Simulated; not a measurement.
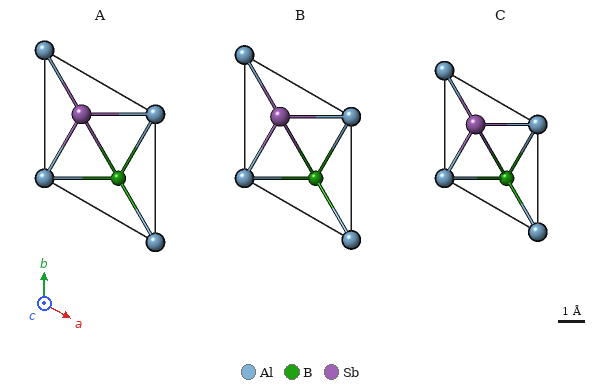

3 geometries from one relaxation of solid AlB$_{2}$Sb$_{3}$ (a generated structure, set up in P-6m2) (coarse preliminary run), in shuffled order. A ball-and-stick model of the cell of the calculation, seen along the c axis.

Computed with DFT PBE, scalar-relativistic, plane waves, PAW. Settings: plane-wave cutoff 420 eV; k-point mesh 6 × 6 × 2; occupations gaussian; smearing width 0.1 eV; no spin polarisation; cell and atoms relaxed; force threshold 0.04 eV/Å; at most 70 steps.

Question: Order the frames from highest to lowest energy.

Answer: C, B, A. They are steps 0, 4, 16, at +1159 meV per atom, +354 meV per atom relative to the last. The largest moves relative to the cell, 0.71 Å, are those of B atoms. Sb and Al stay in place. The volume changes by +11.8 %, with a = b 4.155 → 4.942 Å (+18.9 %), c 7.765 → 6.138 Å (−21.0 %). Among the contacts that change: B–B 3.853 → 1.621 Å, Al–Sb 3.883 → 3.069 Å, Sb–Sb 3.883 → 3.069 Å, B–Sb 3.095 → 3.639 Å. New near contacts form, among them: Al–Sb (3.88 → 3.07 Å), B–B (3.85 → 1.62 Å), Sb–Sb (3.88 → 3.07 Å). The space group stays P-6m2 (No. 187). The energy falls by 1159 meV per atom in 14 accepted moves (16 points after the start). The largest force component goes from 0.079 to 0.017 eV/Å. The pressure goes from 26.39 to 0.05 GPa. The SCF was repeated twice at an unchanged geometry on a basis and grid sized afresh for the cell, which shifted the energy by 15.0 meV per atom at most.

Limits of the set-up: the k-point mesh may be coarse for a cell with partly filled bands.

Time and hardware: the PBE cell relaxation behind this (6 atoms in its input) took 96 s on one thread of Arm Neoverse V2, with a peak memory of 0.36 GiB. Command: `dft run input.yaml --threads 1 --pin off --max-ram 2560MiB --backend cpu --events-out ev --progress --plain --runs-dir out`. The host was shared, so the time is rough. The program was a development build.
